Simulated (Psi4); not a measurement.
# AlH2Br (SMILES [H][Al]([H])[Br]) at M11/6-311G (density fitting)

What is the vertical singlet–triplet gap of AlH2Br at M11/6-311G (density fitting)? 

Program for the calculation: Psi4 1.11.

8 further runs of the same task are left out: 6 for a known fault of the program, 2 set aside as unsound or not needed.

## 1. The molecule

The species is AlH2Br (4 atoms), meant as a singlet with charge 0. SMILES: `[H][Al]([H])[Br]`. Geometry: a GFN2-xTB relaxation, a rough one for these elements and not checked as a minimum.

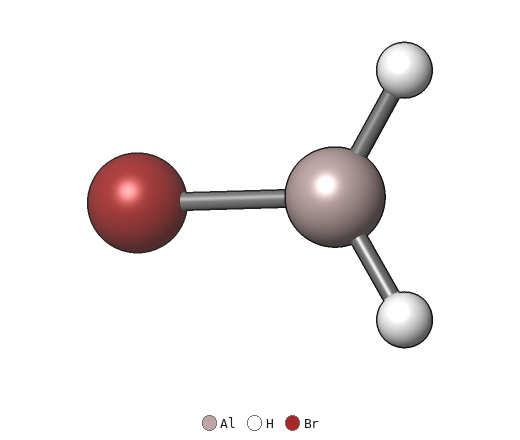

The structure, seen from a chosen angle (aluminium light grey, hydrogen white, bromine red).

## 2. The energy at M11/6-311G (density fitting)

The input, albrh2.xyz:

```xyz
4
AlBrH2
Al     0.085960     0.143320     0.001240
H      1.619870     0.141230     0.011920
H     -0.640600     1.494120    -0.021230
Br    -1.065230    -1.778670     0.008060
```

The input, job.py:

```python
import psi4

psi4.set_memory(1600000000)
psi4.set_num_threads(1)
psi4.core.set_output_file('psi4.out', False)

with open('albrh2.xyz') as f:
    atoms = ''.join(f.readlines()[2:])
molecule = psi4.geometry('0 1\n' + atoms + '')

psi4.set_options({
    'basis': '6-311G',
    'reference': 'rks',
    'scf_type': 'df',
})

energy_value = psi4.energy('M11')
print('E =', round(energy_value, 9))
```

Command:

```bash
python job.py
```

psi4.out:

```text
[...]
  Running in c1 symmetry.
[...]
  Nuclear repulsion =  127.863678834309823
[...]
  Multiplicity = 1
[...]
  Nalpha       = 25
  Nbeta        = 25
[...]
    Number of basis functions: 66
[...]
   @DF-RKS iter   1: -2817.04352605282565   -1.58273e+00   3.03305e-02 DIIS/ADIIS
[...]
   @DF-RKS iter   8: -2817.42347843687412   -2.84526e-08   3.31531e-07 DIIS
[...]
    Orbital Energies [Eh]
    ---------------------
    Doubly Occupied:
       1A   -483.873288     2A    -62.777544     3A    -56.656705
       4A    -56.655065     5A    -56.654607     6A    -56.528443
       7A     -8.804673     8A     -6.678543     9A     -6.672057
      10A     -6.670609    11A     -4.326969    12A     -2.906531
      13A     -2.903745    14A     -2.900535    15A     -2.792905
      16A     -2.791023    17A     -2.789851    18A     -2.784585
      19A     -2.784514    20A     -0.917438    21A     -0.562837
      22A     -0.452536    23A     -0.448710    24A     -0.415026
      25A     -0.390986
[...]
  @DF-RKS Final Energy: -2817.42347843687412
   => Energetics <=
    Nuclear Repulsion Energy =            127.8636788343098232
    One-Electron Energy =               -4175.8093515244918308
    Two-Electron Energy =                1290.6774821501142014
    DFT Exchange-Correlation Energy =     -60.1552878968057385
    Empirical Dispersion Energy =           0.0000000000000000
    VV10 Nonlocal Energy =                  0.0000000000000000
    Total Energy =                      -2817.4234784368736655
[...]
 Multipole Moments:
 ------------------------------------------------------------------------------------
     Multipole            Electronic (a.u.)      Nuclear  (a.u.)        Total (a.u.)
 ------------------------------------------------------------------------------------
 L = 1.  Multiply by 2.5417464519 to convert [e a0] to [Debye]
 Dipole X            :         -3.8466220            4.2175222            0.3709002
 Dipole Y            :         -6.4235525            7.0422301            0.6186776
 Dipole Z            :          0.0342706           -0.0320442            0.0022265
 Magnitude           :                                                    0.7213418
[...]
```

On the terminal:

```text
E = -2817.423478437
```

It took 3.6 s on 1 thread of Intel Xeon 6975P-C (Granite Rapids), shared host; peak memory 0.49 GiB.

## 3. The triplet

The input, job.json:

```json
{
 "schema_name": "qcschema_input",
 "schema_version": 1,
 "molecule": {
  "schema_name": "qcschema_molecule",
  "schema_version": 2,
  "symbols": ["Al", "H", "H", "Br"],
  "geometry": [0.16244086, 0.27083555, 0.00234326, 3.06111066, 0.26688602, 0.02252554, -1.21055856, 2.8234776, -0.04011889, -2.01299296, -3.36119917, 0.01523119],
  "molecular_charge": 0,
  "molecular_multiplicity": 3
 },
 "driver": "energy",
 "model": {
  "method": "m11",
  "basis": "6-311G"
 },
 "keywords": {
  "reference": "uks",
  "scf_type": "df"
 }
}
```

Command:

```bash
psi4 --qcschema job.json -n 1 --memory 1600MB
```

stdout:

```text
[...]
  Running in c1 symmetry.
[...]
  Nuclear repulsion =  127.863678716053428
[...]
  Multiplicity = 3
[...]
  Nalpha       = 26
  Nbeta        = 24
[...]
    Number of basis functions: 66
[...]
   @DF-UKS iter   1: -2816.87071625064482   -1.40993e+00   2.99819e-02 DIIS/ADIIS
[...]
   @DF-UKS iter   9: -2817.23469137797247   -2.56487e-08   8.50844e-07 DIIS
[...]
   @S^2 Observed:                2.009331879E+00
[...]
    Orbital Energies [Eh]
    ---------------------
    Alpha Occupied:
       1A   -483.915122     2A    -62.818731     3A    -56.698545
       4A    -56.696878     5A    -56.695173     6A    -56.498744
       7A     -8.846012     8A     -6.719201     9A     -6.716688
      10A     -6.709804    11A     -4.300883    12A     -2.879092
      13A     -2.878560    14A     -2.878130    15A     -2.833927
      16A     -2.833608    17A     -2.827765    18A     -2.826781
      19A     -2.825231    20A     -0.953190    21A     -0.605715
      22A     -0.504767    23A     -0.481982    24A     -0.448962
      25A     -0.444951    26A     -0.217901
    Alpha Virtual:
[...]
  @DF-UKS Final Energy: -2817.23469137797247
   => Energetics <=
    Nuclear Repulsion Energy =            127.8636787160534283
    One-Electron Energy =               -4174.5677507921618599
    Two-Electron Energy =                1289.5821973251822783
    DFT Exchange-Correlation Energy =     -60.1128166270463709
    Empirical Dispersion Energy =           0.0000000000000000
    VV10 Nonlocal Energy =                  0.0000000000000000
    Total Energy =                      -2817.2346913779724673
[...]
 Multipole Moments:
 ------------------------------------------------------------------------------------
     Multipole            Electronic (a.u.)      Nuclear  (a.u.)        Total (a.u.)
 ------------------------------------------------------------------------------------
 L = 1.  Multiply by 2.5417464519 to convert [e a0] to [Debye]
 Dipole X            :         -4.1162563            4.2175222            0.1012659
 Dipole Y            :         -6.8729789            7.0422301            0.1692512
 Dipole Z            :          0.0229562           -0.0320442           -0.0090879
 Magnitude           :                                                    0.1974420
[...]
```

The result, in JSON:

```text
{
 "driver": "energy",
 "model": {
  "method": "m11",
  "basis": "6-311G"
 },
 "success": true,
 "return_result": -2817.2346913779725,
 "properties": {
  "calcinfo_nbasis": 66,
  "calcinfo_nmo": 66,
  "calcinfo_nalpha": 26,
  "calcinfo_nbeta": 24,
  "calcinfo_natom": 4,
  "nuclear_repulsion_energy": 127.86367871605343,
  "return_energy": -2817.2346913779725,
  "scf_one_electron_energy": -4174.567750792162,
  "scf_two_electron_energy": 1289.5821973251823,
  "scf_xc_energy": -60.11281662704637,
  "scf_dipole_moment": [0.1012659097217119, 0.1692512365324781, -0.009087948212891647],
  "scf_total_energy": -2817.2346913779725,
  "scf_iterations": 9
 }
}
```

Wall time 5.7 s (1 thread of Intel Xeon 6975P-C (Granite Rapids), shared host); peak memory 0.49 GiB.

## 4. Results

Level: M11/6-311G (density fitting).

| quantity | value |
| --- | --- |
| singlet: total energy | -2817.42348 Eh |
| singlet: dipole moment | 1.83 D |
| singlet: HOMO energy | -10.64 eV |
| singlet: LUMO energy | -0.43 eV |
| singlet: HOMO–LUMO gap | 10.20 eV |
| triplet: total energy | -2817.23469 Eh |
| triplet: dipole moment | 0.50 D |
| triplet: HOMO energy (highest over α and β) | -5.93 eV |
| triplet: LUMO energy (lowest over α and β) | -5.62 eV |
| triplet: ⟨S²⟩ | 2.009 |
| vertical energy of the triplet above the singlet | 5.137 eV |

What this shows: At this shape the triplet lies 5.14 eV (118 kcal/mol) above the singlet.
